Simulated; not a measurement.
**BN2H6F: geometry relaxation**

- system: BN2H6F
- method: RKS PBE/6-31G*

The input holds or restrains some coordinates. It belongs to a series of runs on one base structure; here: pulled along the bonds that form and break, towards end B.

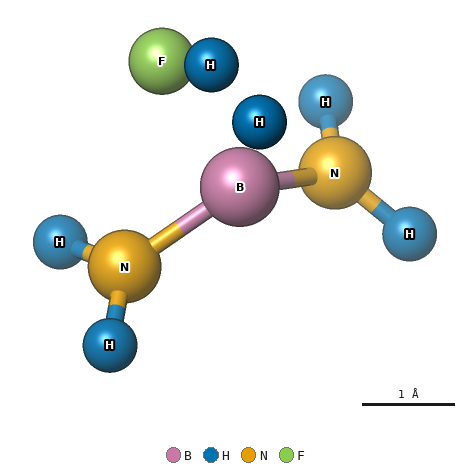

Fig. 1: The input geometry (ball-and-stick view, seen at a tilt).

**Input**
```yaml
crystal:
  periodic: [false, false, false]
  atoms:
    - { symbol: B, position_ang: [0.0, 0.0, 0.0] }
    - { symbol: H, position_ang: [0.0, 0.0, 1.54] }
    - { symbol: "N", position_ang: [1.3423, 0.0, -0.775] }
    - { symbol: H, position_ang: [1.8089, -0.9179, -1.0268] }
    - { symbol: H, position_ang: [1.7937, 0.9179, -1.0532] }
    - { symbol: "N", position_ang: [-1.3423, 0.0, -0.775] }
    - { symbol: H, position_ang: [-2.0112, -0.8164, -0.6764] }
    - { symbol: H, position_ang: [-1.5914, 0.8164, -1.4036] }
    - { symbol: F, position_ang: [-0.2026, 1.5239, 0.5108] }
    - { symbol: H, position_ang: [-0.1143, 0.86, 1.4996] }
basis:
  gaussian: { orbitals: "6-31G*" }
hamiltonian:
  xc: pbe
relax:
  f_tol: 0.15
  max_steps: 25
  restrain:
    - { distance: [0, 8], at: 1.32, k: 30.0 }
    - { distance: [9, 1], at: 0.66, k: 30.0 }
    - { distance: [0, 1], at: 2.39, k: 30.0 }
    - { distance: [9, 8], at: 2.12, k: 30.0 }
```

Hardware: 1 thread of Arm Neoverse V1, 24 GiB of memory available, shared host.

Run as:
```bash
dft run input.yaml --threads 1 --pin off --max-ram 2048MiB --backend cpu --events-out ev --progress --plain --runs-dir out
```

**The program's output**
```
The last accepted step is kept in [file] (removed where the run ends without a failure and the disk answers)
Engine: dft, aarch64-unknown-linux-gnu
Functional definition: PBE
  parameter kappa = 0.804
  parameter beta = 0.06672455060314922
  exchange = pbe_x(kappa = kappa, mu = beta*pi^2/3)
  correlation = pbe_c(beta = beta)
905 factors; their error is unknown
mean field evaluation 1: about -6448.6557 eV, gradient 8.0e1 eV
mean field evaluation 2: about -6391.0086 eV, gradient 1.5e2 eV
mean field evaluation 4: about -6460.8493 eV, gradient 1.2e1 eV
mean field evaluation 8: about -6461.0911 eV, gradient 2.1e-1 eV
mean field evaluation 16: about -6461.0354 eV, gradient 2.8e-4 eV
mean field -6461.03538975 eV, -237.4386711261 hartree, gradient 9.7e-6 eV, S^2 0.000000; 0 other end points of the search recorded, 0 dependent functions left out
the calculation of the forces begins
reference -6461.03541298 eV, -237.4386719799 hartree; 17, 17 occupied and 55, 55 virtual orbitals, 905 factors
relax step   1: F+E_penalty+E_count = -6461.03538975 eV  Δ(F+E_penalty+E_count) = +0.000e0 eV  max|allowed force component| = 3.393e0 eV/Å  E_restraint = 25.69372597 eV  max|allowed force component, restraints' pulls added| = 2.658e1 eV/Å  Δτ_max = 0.0000 Å  (28 SCF iters, accepted)
  distance B 0 - F 8 = 1.6199 Å
  distance H 9 - H 1 = 0.8685 Å
  distance B 0 - H 1 = 1.5400 Å
  distance H 9 - F 8 = 1.1943 Å
these checks for a lower state are left out or cut short: starts, cluster_reference, orbital_swaps, neighbouring_geometries, increment
905 factors; their error is unknown
mean field -6462.55853036 eV, -237.4946455114 hartree, gradient 2.5e-5 eV, S^2 0.000000; 0 other end points of the search recorded, 0 dependent functions left out
the calculation of the forces begins
reference -6462.55855461 eV, -237.4946464022 hartree; 17, 17 occupied and 55, 55 virtual orbitals, 905 factors
relax step   2: F+E_penalty+E_count = -6462.55853036 eV  Δ(F+E_penalty+E_count) = -1.523e0 eV  max|allowed force component| = 4.769e0 eV/Å  E_restraint = 10.55689706 eV  max|allowed force component, restraints' pulls added| = 1.952e1 eV/Å  Δτ_max = 0.1949 Å  (33 SCF iters, accepted)
  distance B 0 - F 8 = 1.5551 Å
  distance H 9 - H 1 = 0.7822 Å
  distance B 0 - H 1 = 1.8931 Å
  distance H 9 - F 8 = 1.4982 Å
these checks for a lower state are left out or cut short: starts, cluster_reference, orbital_swaps, neighbouring_geometries, increment
905 factors; their error is unknown
mean field evaluation 32: about -6463.9455 eV, gradient 6.9e-5 eV
mean field -6463.94545842 eV, -237.5456141773 hartree, gradient 1.2e-5 eV, S^2 0.000000; 0 other end points of the search recorded, 0 dependent functions left out
the calculation of the forces begins
reference -6463.94548237 eV, -237.5456150577 hartree; 17, 17 occupied and 55, 55 virtual orbitals, 905 factors
relax step   3: F+E_penalty+E_count = -6463.94545842 eV  Δ(F+E_penalty+E_count) = -1.387e0 eV  max|allowed force component| = 2.816e0 eV/Å  E_restraint = 2.10122671 eV  max|allowed force component, restraints' pulls added| = 9.281e0 eV/Å  Δτ_max = 0.1950 Å  (33 SCF iters, accepted)
  distance B 0 - F 8 = 1.4336 Å
  distance H 9 - H 1 = 0.6914 Å
  distance B 0 - H 1 = 2.1796 Å
  distance H 9 - F 8 = 1.8338 Å
these checks for a lower state are left out or cut short: starts, cluster_reference, orbital_swaps, neighbouring_geometries, increment
905 factors; their error is unknown
mean field -6464.76292532 eV, -237.5756555317 hartree, gradient 9.9e-6 eV, S^2 0.000000; 0 other end points of the search recorded, 0 dependent functions left out
the calculation of the forces begins
reference -6464.76294937 eV, -237.5756564157 hartree; 17, 17 occupied and 55, 55 virtual orbitals, 905 factors
relax step   4: F+E_penalty+E_count = -6464.76292532 eV  Δ(F+E_penalty+E_count) = -8.175e-1 eV  max|allowed force component| = 2.260e0 eV/Å  E_restraint = 0.04619047 eV  max|allowed force component, restraints' pulls added| = 2.051e0 eV/Å  Δτ_max = 0.1945 Å  (34 SCF iters, accepted)
  distance B 0 - F 8 = 1.3287 Å
  distance H 9 - H 1 = 0.7121 Å
  distance B 0 - H 1 = 2.4067 Å
  distance H 9 - F 8 = 2.1176 Å
these checks for a lower state are left out or cut short: starts, cluster_reference, orbital_swaps, neighbouring_geometries, increment
905 factors; their error is unknown
mean field -6465.23744113 eV, -237.5930936663 hartree, gradient 7.2e-6 eV, S^2 0.000000; 0 other end points of the search recorded, 0 dependent functions left out
the calculation of the forces begins
reference -6465.23746542 eV, -237.5930945587 hartree; 17, 17 occupied and 55, 55 virtual orbitals, 905 factors
relax step   5: F+E_penalty+E_count = -6465.23744113 eV  Δ(F+E_penalty+E_count) = -4.745e-1 eV  max|allowed force component| = 1.606e0 eV/Å  E_restraint = 0.07980311 eV  max|allowed force component, restraints' pulls added| = 1.152e0 eV/Å  Δτ_max = 0.1974 Å  (27 SCF iters, accepted)
  distance B 0 - F 8 = 1.3647 Å
  distance H 9 - H 1 = 0.7106 Å
  distance B 0 - H 1 = 2.4092 Å
  distance H 9 - F 8 = 2.1396 Å
these checks for a lower state are left out or cut short: starts, cluster_reference, orbital_swaps, neighbouring_geometries, increment
905 factors; their error is unknown
mean field -6465.55207552 eV, -237.6046562669 hartree, gradient 2.7e-5 eV, S^2 0.000000; 0 other end points of the search recorded, 0 dependent functions left out
the calculation of the forces begins
reference -6465.55209991 eV, -237.6046571632 hartree; 17, 17 occupied and 55, 55 virtual orbitals, 905 factors
relax step   6: F+E_penalty+E_count = -6465.55207552 eV  Δ(F+E_penalty+E_count) = -3.146e-1 eV  max|allowed force component| = 1.548e0 eV/Å  E_restraint = 0.06247531 eV  max|allowed force component, restraints' pulls added| = 9.945e-1 eV/Å  Δτ_max = 0.1957 Å  (26 SCF iters, accepted)
  distance B 0 - F 8 = 1.3520 Å
  distance H 9 - H 1 = 0.7115 Å
  distance B 0 - H 1 = 2.4052 Å
  distance H 9 - F 8 = 2.1361 Å
these checks for a lower state are left out or cut short: starts, cluster_reference, orbital_swaps, neighbouring_geometries, increment
905 factors; their error is unknown
mean field evaluation 64: about -6465.7760 eV, gradient 2.5e-5 eV
mean field -6465.77603326 eV, -237.6128865620 hartree, gradient 2.5e-5 eV, S^2 0.000000; 0 other end points of the search recorded, 0 dependent functions left out
the calculation of the forces begins
reference -6465.77605753 eV, -237.6128874537 hartree; 17, 17 occupied and 55, 55 virtual orbitals, 905 factors
relax step   7: F+E_penalty+E_count = -6465.77603326 eV  Δ(F+E_penalty+E_count) = -2.240e-1 eV  max|allowed force component| = 1.550e0 eV/Å  E_restraint = 0.05858681 eV  max|allowed force component, restraints' pulls added| = 6.700e-1 eV/Å  Δτ_max = 0.2000 Å  (27 SCF iters, accepted)
  distance B 0 - F 8 = 1.3494 Å
  distance H 9 - H 1 = 0.7114 Å
  distance B 0 - H 1 = 2.4039 Å
  distance H 9 - F 8 = 2.1344 Å
these checks for a lower state are left out or cut short: starts, cluster_reference, orbital_swaps, neighbouring_geometries, increment
905 factors; their error is unknown
mean field -6465.88916350 eV, -237.6170440216 hartree, gradient 1.8e-5 eV, S^2 0.000000; 0 other end points of the search recorded, 0 dependent functions left out
the calculation of the forces begins
reference -6465.88918764 eV, -237.6170449087 hartree; 17, 17 occupied and 55, 55 virtual orbitals, 905 factors
relax step   8: F+E_penalty+E_count = -6465.88916350 eV  Δ(F+E_penalty+E_count) = -1.131e-1 eV  max|allowed force component| = 1.572e0 eV/Å  E_restraint = 0.05619261 eV  max|allowed force component, restraints' pulls added| = 3.189e-1 eV/Å  Δτ_max = 0.2000 Å  (26 SCF iters, accepted)
  distance B 0 - F 8 = 1.3478 Å
  distance H 9 - H 1 = 0.7115 Å
  distance B 0 - H 1 = 2.4029 Å
  distance H 9 - F 8 = 2.1322 Å
these checks for a lower state are left out or cut short: starts, cluster_reference, orbital_swaps, neighbouring_geometries, increment
905 factors; their error is unknown
mean field -6465.91959506 eV, -237.6181623607 hartree, gradient 2.4e-5 eV, S^2 0.000000; 0 other end points of the search recorded, 0 dependent functions left out
the calculation of the forces begins
reference -6465.91961911 eV, -237.6181632444 hartree; 17, 17 occupied and 55, 55 virtual orbitals, 905 factors
relax step   9: F+E_penalty+E_count = -6465.91959506 eV  Δ(F+E_penalty+E_count) = -3.043e-2 eV  max|allowed force component| = 1.602e0 eV/Å  E_restraint = 0.05332364 eV  max|allowed force component, restraints' pulls added| = 7.394e-2 eV/Å  Δτ_max = 0.1721 Å  (27 SCF iters, accepted)
  distance B 0 - F 8 = 1.3459 Å
  distance H 9 - H 1 = 0.7113 Å
  distance B 0 - H 1 = 2.4017 Å
  distance H 9 - F 8 = 2.1307 Å
905 factors; their error is unknown
mean field evaluation 96: about -6465.9196 eV, gradient 1.4e-4 eV
```

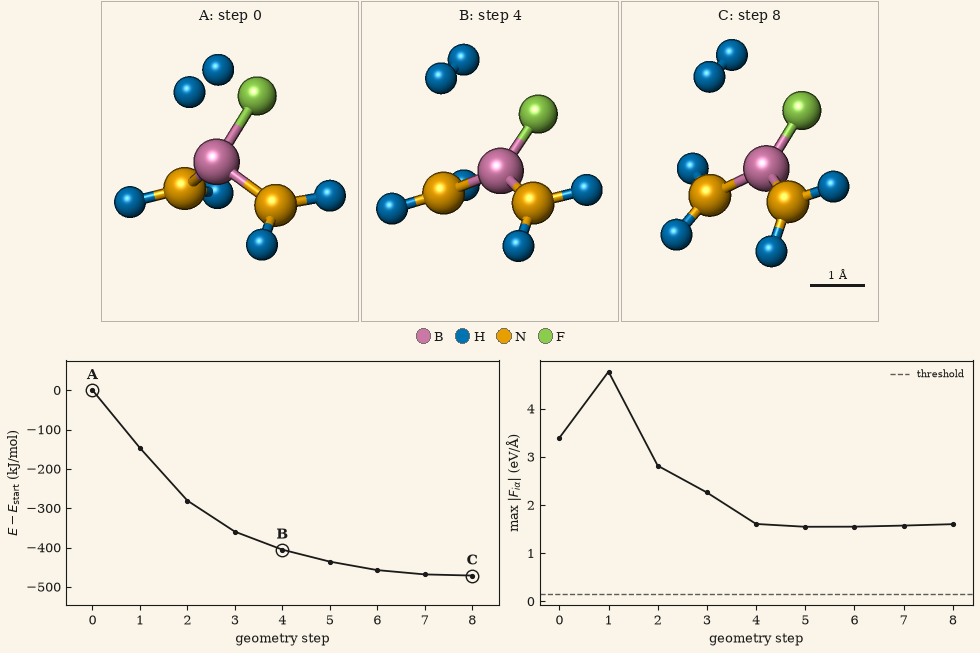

Fig. 2: Frames of the restrained relaxation (ball-and-stick view, seen at a tilt) above the curves, on which the letters mark them (the first geometry is step 0 here and step 1 in the log).

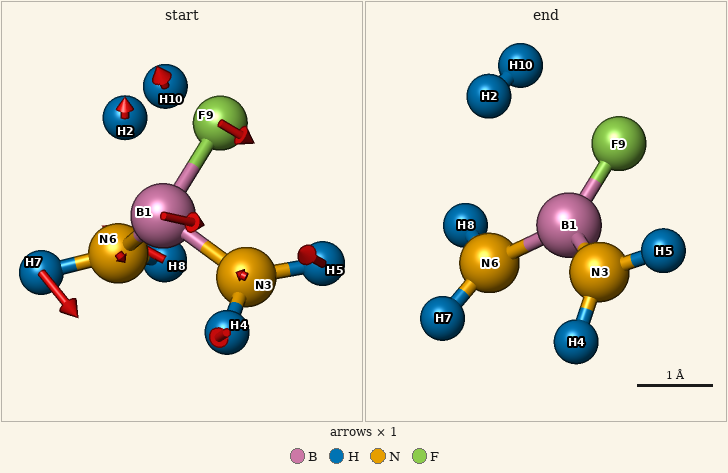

Fig. 3: Before (left) and after (right) the restrained relaxation, at one scale (ball-and-stick view, seen at a tilt). The red arrows give the displacements, at true length. The largest move after the best rigid fit is that of H8, 0.96 Å. By element the largest moves are H 0.96 Å, B 0.80 Å, F 0.60 Å, N 0.17 Å. Among the contacts that change: B1–F9 1.620 → 1.346 Å, H2–H10 0.869 → 0.711 Å, B1–N3 1.550 → 1.428 Å, N6–H8 1.060 → 1.015 Å. Among the angles that change: N6–B1–F9 92.8° → 118.5°, N3–B1–F9 105.4° → 118.8°, H4–N3–H5 120.0° → 113.5°. After 8 geometry steps the energy has fallen by 471.3 kJ/mol. The largest force component goes from 3.4 to 1.6 eV/Å. (Atoms are counted from 1 in the order of the input.)

```
mean field -6465.91959506 eV, -237.6181623607 hartree, gradient 2.7e-5 eV, S^2 0.000000; 1 other end points of the search recorded, 0 dependent functions left out
the calculation of the forces begins
reference -6465.91961911 eV, -237.6181632444 hartree; 17, 17 occupied and 55, 55 virtual orbitals, 905 factors
Total energy: -6465.91961911 eV, -237.6181632444 hartree
Atom 0 at    -0.043314     0.597751    -0.522653 Å, force    -0.019364    -0.612681    -0.679950 eV/Å
Atom 1 at     0.033097     0.126631     1.831137 Å, force     0.170273    -1.601957     0.249135 eV/Å
Atom 2 at     1.211643    -0.065636    -0.673657 Å, force    -0.041327    -0.015638    -0.026824 eV/Å
Atom 3 at     1.316386    -0.899692    -1.243485 Å, force     0.038076    -0.001095     0.017699 eV/Å
Atom 4 at     2.082069     0.435355    -0.525982 Å, force     0.018326     0.009790     0.014571 eV/Å
Atom 5 at    -1.278447     0.008835    -0.927205 Å, force     0.061681     0.018834     0.047873 eV/Å
Atom 6 at    -1.367827    -0.961460    -1.211832 Å, force    -0.024180     0.016830    -0.008996 eV/Å
Atom 7 at    -2.164990     0.467162    -0.742682 Å, force    -0.010213    -0.006232     0.025697 eV/Å
Atom 8 at    -0.062499     1.841967    -0.009884 Å, force    -0.014215     0.795278     0.020842 eV/Å
Atom 9 at    -0.043019     0.832986     1.866644 Å, force    -0.179055     1.396870     0.339953 eV/Å
Dipole moment:    -0.003009    -0.371671    -0.219589 e Å
```

**Trajectory as extended XYZ (Å, eV, eV/Å), 9 frames, from step=1 to step=9**
```
10
Properties=species:S:1:pos:R:3:forces:R:3 step=1 energy=-6461.03539
B     0.0000    0.0000    0.0000   -0.3650   3.3929  -3.1258
H     0.0000    0.0000    1.5400    0.2554  -3.1369   0.2665
N     1.3423    0.0000   -0.7750   -1.0873  -0.8675   1.3515
H     1.8089   -0.9179   -1.0268   -0.5658   1.7659   0.0384
H     1.7937    0.9179   -1.0532   -0.3963  -1.6346   0.8019
N    -1.3423    0.0000   -0.7750    0.1635  -2.7429   1.3263
H    -2.0112   -0.8164   -0.6764    0.7175   1.5982  -0.6395
H    -1.5914    0.8164   -1.4036    0.4827  -1.4600   1.1563
F    -0.2026    1.5239    0.5108    0.9602   2.8420  -0.7476
H    -0.1143    0.8600    1.4996   -0.1649   0.2428  -0.4280
10
Properties=species:S:1:pos:R:3:forces:R:3 step=2 energy=-6462.55853
B    -0.0122    0.1106   -0.1546   -0.2948   4.7688  -2.6623
H    -0.0010   -0.0136    1.7344    0.0762  -0.9986   0.8978
N     1.3453   -0.0003   -0.7751   -1.2863  -0.9078   1.1949
H     1.8019   -0.9036   -1.0269   -0.4106   1.1857  -0.1303
H     1.7967    0.9007   -1.0454   -0.1053  -1.0908   0.7736
N    -1.3542   -0.0179   -0.7852    0.3731  -2.1751   0.6971
H    -2.0097   -0.8099   -0.6806    0.3540   0.7419  -0.6102
H    -1.5948    0.7972   -1.3943   -0.0045  -0.9855   1.0414
F    -0.1872    1.5685    0.3574    1.2732   0.1999  -1.5914
H    -0.1018    0.7521    1.6108    0.0251  -0.7384   0.3894
10
Properties=species:S:1:pos:R:3:forces:R:3 step=3 energy=-6463.94546
B    -0.0225    0.2475   -0.2930   -0.0882   2.8022  -1.6732
H     0.0003   -0.0267    1.8692    0.3792  -2.8159   1.0468
N     1.3359   -0.0053   -0.7644   -0.7043  -0.1918   0.6861
H     1.7925   -0.8931   -1.0275   -0.4647   0.7735  -0.1300
H     1.7965    0.8847   -1.0331    0.1505  -0.9412   0.5971
N    -1.3541   -0.0373   -0.7900    0.2341  -0.9654  -0.0926
H    -2.0037   -0.8094   -0.6858    0.1303   0.0634  -0.4539
H    -1.6010    0.7833   -1.3781   -0.5356  -0.8693   0.7978
F    -0.1651    1.5913    0.1858    1.2455  -0.0155  -0.7852
H    -0.0957    0.6488    1.7573   -0.3468   2.1598   0.0071
10
Properties=species:S:1:pos:R:3:forces:R:3 step=4 energy=-6464.76292
B    -0.0241    0.3874   -0.4281   -0.1396  -1.4209  -1.1509
H     0.0028   -0.0744    1.9338    0.2457  -1.5600   0.3760
N     1.3256   -0.0013   -0.7440   -0.3692   0.1355   0.2628
H     1.7439   -0.8810   -1.0415   -0.3717   0.2138  -0.2456
H     1.8410    0.8506   -0.9887    0.4576  -0.5351   0.4024
N    -1.3528   -0.0611   -0.8141    0.8744   0.4464  -0.2137
H    -1.9709   -0.8469   -0.7036    0.1125  -0.2808  -0.2300
H    -1.6874    0.7570   -1.3402   -0.8601  -0.5677   0.4431
F    -0.0809    1.6258    0.0498    0.2963   2.2596   0.1635
H    -0.1141    0.6278    1.9172   -0.2459   1.3092   0.1926
10
Properties=species:S:1:pos:R:3:forces:R:3 step=5 energy=-6465.23744
B    -0.0233    0.4448   -0.4721   -0.1449  -0.5236  -0.6467
H     0.0018   -0.0619    1.8831    0.2468  -1.6062   0.3747
N     1.3072   -0.0124   -0.7240    0.1526   0.5811   0.1479
H     1.6482   -0.8977   -1.0932   -0.2663   0.2121  -0.1574
H     1.9487    0.7944   -0.8332   -0.0639  -0.9046   0.3503
N    -1.3284   -0.0701   -0.8306    0.1573   1.1523  -0.3622
H    -1.8663   -0.9246   -0.7331    0.3619   0.0114  -0.1751
H    -1.8374    0.7515   -1.2231   -0.2319  -1.0291   0.6845
F    -0.0544    1.7209    0.0108    0.0425   0.6945  -0.3935
H    -0.1129    0.6389    1.8558   -0.2541   1.4120   0.1774
10
Properties=species:S:1:pos:R:3:forces:R:3 step=6 energy=-6465.55208
B    -0.0282    0.4895   -0.5047    0.4506  -0.5743  -0.6604
H    -0.0045   -0.0363    1.8423    0.2100  -1.5476   0.4035
N     1.2868   -0.0187   -0.7023    0.2931   0.1486   0.0915
H     1.5645   -0.8911   -1.1469   -0.1666   0.1827  -0.0599
H     2.0135    0.7094   -0.6910   -0.1242  -0.6000   0.1727
N    -1.2951   -0.0535   -0.8550   -0.9945   0.7849  -0.3525
H    -1.7434   -0.9642   -0.7900    0.4216   0.0724  -0.1539
H    -1.9554    0.7239   -1.0694    0.2110  -0.9388   0.5018
F    -0.0496    1.7585   -0.0388   -0.0749   1.0838  -0.1264
H    -0.1056    0.6665    1.7962   -0.2259   1.3883   0.1836
10
Properties=species:S:1:pos:R:3:forces:R:3 step=7 energy=-6465.77603
B    -0.0179    0.5305   -0.5220    0.1310  -0.6829  -0.6611
H    -0.0358    0.0171    1.8263    0.1760  -1.5497   0.3973
N     1.2727   -0.0383   -0.7065    0.1997   0.1586   0.1207
H     1.4916   -0.8825   -1.2239   -0.0774   0.0084  -0.0440
H     2.0598    0.6063   -0.6018   -0.0784  -0.3405   0.0361
N    -1.2888   -0.0366   -0.8147   -0.6700   0.3182  -0.1423
H    -1.6040   -1.0008   -0.9287    0.3431   0.3032  -0.1172
H    -2.0341    0.6685   -0.9116    0.1628  -0.6196   0.2453
F    -0.0388    1.7979   -0.0591   -0.0050   1.0002  -0.0385
H    -0.1216    0.7219    1.7824   -0.1817   1.4041   0.2035
10
Properties=species:S:1:pos:R:3:forces:R:3 step=8 energy=-6465.88916
B    -0.0214    0.5596   -0.5260    0.0191  -0.6798  -0.6422
H    -0.0469    0.0814    1.8286    0.1070  -1.5725   0.3240
N     1.2494   -0.0531   -0.7144    0.1693   0.0873   0.0605
H     1.4202   -0.8821   -1.2736   -0.0464  -0.0093   0.0108
H     2.0818    0.5116   -0.5502   -0.0527  -0.1565  -0.0201
N    -1.2820   -0.0337   -0.8133   -0.3189   0.1759  -0.0434
H    -1.4833   -0.9924   -1.0879    0.1473   0.1747  -0.0356
H    -2.0964    0.5834   -0.8014    0.0831  -0.3132   0.0702
F    -0.0381    1.8183   -0.0444    0.0036   0.8916   0.0110
H    -0.1003    0.7909    1.8230   -0.1115   1.4017   0.2648
10
Properties=species:S:1:pos:R:3:forces:R:3 step=9 energy=-6465.91960
B    -0.0433    0.5978   -0.5227   -0.0194  -0.6127  -0.6800
H     0.0331    0.1266    1.8311    0.1703  -1.6020   0.2491
N     1.2116   -0.0656   -0.6737   -0.0413  -0.0156  -0.0268
H     1.3164   -0.8997   -1.2435    0.0381  -0.0011   0.0177
H     2.0821    0.4354   -0.5260    0.0183   0.0098   0.0146
N    -1.2784    0.0088   -0.9272    0.0617   0.0188   0.0479
H    -1.3678   -0.9615   -1.2118   -0.0242   0.0168  -0.0090
H    -2.1650    0.4672   -0.7427   -0.0102  -0.0062   0.0257
F    -0.0625    1.8420   -0.0099   -0.0142   0.7953   0.0208
H    -0.0430    0.8330    1.8666   -0.1791   1.3969   0.3400
```

**Results in brief**

| quantity | value |
| --- | --- |
| outcome | converged under the restraints of the input |
| total energy | −6465.9196 eV |
| mean-field energy | −6465.9196 eV |
| largest force (length of the vector) at the end, held atoms and coordinates included | 1.630 eV/Å |
| wall time | 24 s |
| peak memory | 0.13 GiB |
